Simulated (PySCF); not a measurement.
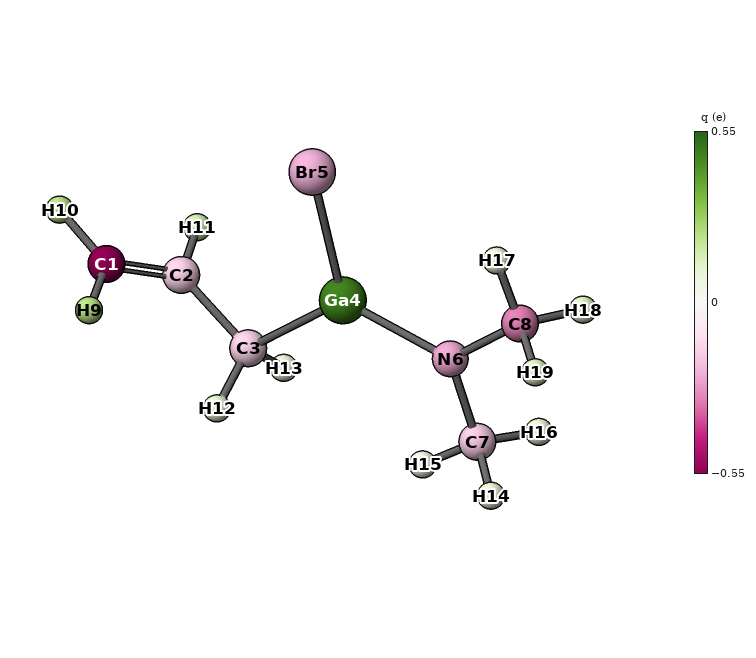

Atoms are coloured by their ESP-fitted charges. Computed geometry: GFN2-xTB optimisation. No frequency run is at hand to confirm it as a minimum. Properties computed with PBE0/pcSseg-1, gas phase (PySCF 2.14.0).

List the ESP-fitted charges.

| atom | value (e) |
| --- | --- |
| C1 | −0.55 |
| C2 | −0.15 |
| C3 | −0.15 |
| Ga4 | 0.47 |
| Br5 | −0.23 |
| N6 | −0.24 |
| C7 | −0.17 |
| C8 | −0.31 |
| H9 | 0.22 |
| H10 | 0.21 |
| H11 | 0.15 |
| H12 | 0.10 |
| H13 | 0.08 |
| H14 | 0.08 |
| H15 | 0.05 |
| H16 | 0.08 |
| H17 | 0.09 |
| H18 | 0.12 |
| H19 | 0.12 |

The geometry is semi-empirical. Around Br, Ga such bond lengths and angles can be off by a tenth of an ångström or more and by several degrees, and values that hang on the shape move with them.

The PBE0/pcSseg-1 NMR shielding run behind this (19 atoms in its input) needed 1.8 min of wall time on one thread of Arm Neoverse N1, with a peak memory of 1.1 GiB. The host was shared with other jobs, which can slow a run.
